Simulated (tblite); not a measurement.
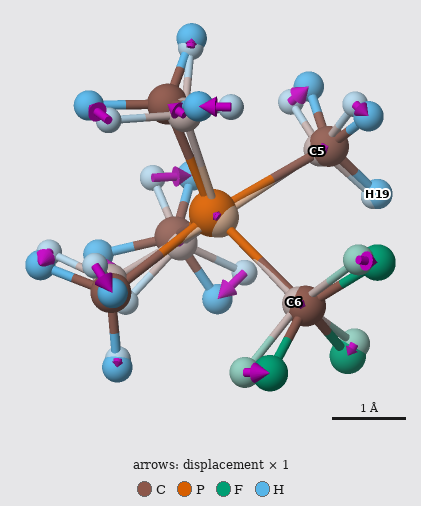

This is a relaxation of C5H12F3P. The starting structure is drawn faded, the final one solid; purple arrows show the displacements, at their true length. The two geometries are superimposed by the best rigid fit.

The picture is a ball-and-stick view, seen from a free direction.

All numbers below come from GFN2-xTB geometry optimisation, gas phase in tblite 0.8.0. 

Q: Atoms of which element are displaced furthest, and by how much?

A: Hydrogen: up to 0.78 Å, against 0.40 Å for fluorine.

Q: What happened in the run?

A: An H atom moves most after the best rigid fit: 0.78 Å. Largest moves by element: H 0.78 Å, F 0.40 Å, C 0.32 Å, P 0.10 Å. Among the contacts that change: C–P 1.815 → 1.993 Å, C–P 1.818 → 1.931 Å, C–P 1.792 → 1.845 Å, C–F 1.378 → 1.343 Å. Bond angles that change, for instance: P–C–F 108.8° → 118.0°, C–P–C 126.9° → 119.4°, C–P–C 115.8° → 123.1°. Groups turn about C–P by about 35°. After 113 geometry steps the energy has fallen by 126.1 kJ/mol. Cost: 0.78 s on 1 thread of Arm Neoverse V2, with other jobs on the host.
